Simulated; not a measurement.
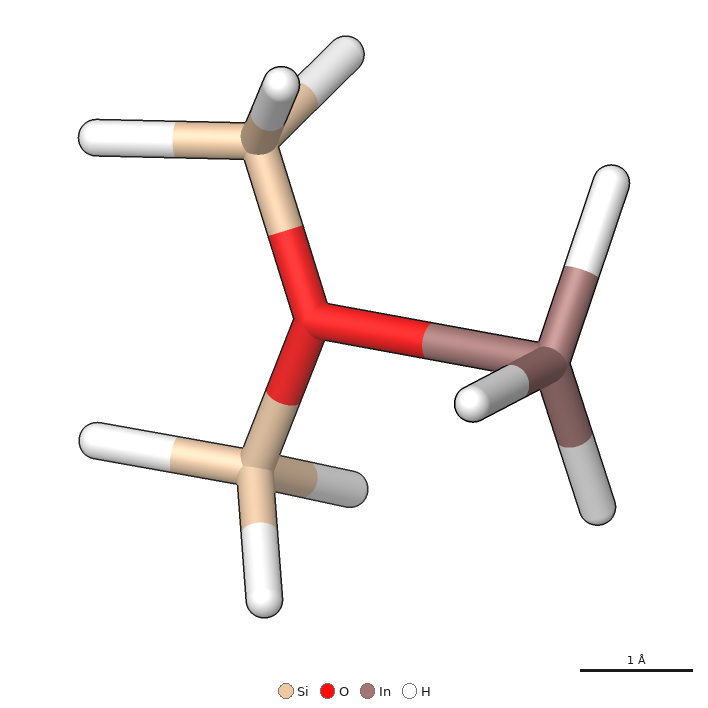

The picture shows the input geometry.

Input file:

```yaml
crystal:
  periodic: [false, false, false]
  atoms:
    - {symbol: Si, position_ang: [-0.523353, 1.426629, -0.963151]}
    - {symbol: O, position_ang: [0.050810, 0.277864, 0.103058]}
    - {symbol: Si, position_ang: [0.303114, 0.289720, 1.753459]}
    - {symbol: In, position_ang: [0.272439, -1.981576, -0.909791]}
    - {symbol: H, position_ang: [-1.988889, 1.273698, -1.109729]}
    - {symbol: H, position_ang: [-0.204112, 2.764349, -0.404115]}
    - {symbol: H, position_ang: [0.165515, 1.215243, -2.254250]}
    - {symbol: H, position_ang: [-0.866249, -0.311064, 2.433857]}
    - {symbol: H, position_ang: [0.465225, 1.705215, 2.172042]}
    - {symbol: H, position_ang: [1.533653, -0.483866, 2.024430]}
    - {symbol: H, position_ang: [-1.027461, -1.661311, -2.008106]}
    - {symbol: H, position_ang: [-0.067944, -2.725264, 0.616918]}
    - {symbol: H, position_ang: [1.907652, -1.824435, -1.439820]}
basis:
  gaussian: {orbitals: def2-SVP}
hamiltonian: {xc: {name: PBE}, dispersion: d3bj}
md: {timestep: 0.5 fs, n_steps: 20, ensemble: nvt_nose_hoover, temperature: 300, initial_velocities: maxwell_boltzmann, seed: 362}
```

It was started with:

```sh
dft run in.yaml --threads 4 --pin off --events-out ev --progress --plain --max-ram 10444MiB
```

Output (its end):

```
mean field -23105.24414312 eV, -849.1020609628 hartree, gradient 2.3e-5 eV, S^2 0.000000; 1 other end points of the search recorded, 0 dependent functions left out
the calculation of the forces begins
reference -23105.24419829 eV, -849.1020629901 hartree; 33, 33 occupied and 88, 88 virtual orbitals, 1373 factors
md step    20: t =    10.00 fs  T =   158.9 K  F+E_penalty+E_count = -23105.54841621 eV  E_kin = 0.225904 eV  conserved = -23105.32298575 eV  (27 SCF iters)
Total energy: -23105.54847138 eV, -849.1132448198 hartree
Atom 0 at    -0.542680     1.436542    -1.007880 Å, force    -0.309960     0.999007     0.686451 eV/Å
Atom 1 at     0.090721     0.242416     0.059047 Å, force    -0.240154     0.001310     0.037841 eV/Å
Atom 2 at     0.296704     0.254678     1.766501 Å, force     1.215341     0.362453     0.793795 eV/Å
Atom 3 at     0.270601    -1.969698    -0.899244 Å, force     0.362715    -0.519417     0.110862 eV/Å
Atom 4 at    -2.080661     1.396485    -1.204801 Å, force     0.820068    -0.162498     0.198864 eV/Å
Atom 5 at    -0.135445     2.711465    -0.219884 Å, force    -0.355628    -0.422406    -0.580544 eV/Å
Atom 6 at     0.158854     1.383715    -2.324902 Å, force     0.043781    -0.172237     0.006138 eV/Å
Atom 7 at    -0.881773    -0.337683     2.471705 Å, force    -0.063182    -0.103504    -0.149723 eV/Å
Atom 8 at     0.519523     1.684721     2.373059 Å, force    -0.250616    -0.716722    -0.693874 eV/Å
Atom 9 at     1.616466    -0.515487     2.040242 Å, force    -0.816528     0.303367    -0.195969 eV/Å
Atom 10 at    -1.131562    -1.602827    -1.914423 Å, force     0.183050    -0.018665     0.123020 eV/Å
Atom 11 at     0.184575    -2.846551     0.667680 Å, force    -0.215366     0.270326    -0.298852 eV/Å
Atom 12 at     1.960331    -2.011416    -1.477415 Å, force    -0.373522     0.178984    -0.038008 eV/Å
Dipole moment:    -0.186914     0.559064     0.146605 e Å
```

The calculation finished and met its thresholds.

Timing: a run of the calculation behind this (13 atoms in its input) needed 96 s on 4 threads of Intel Xeon at 2.5 GHz. The host was shared, and the program was a development build.
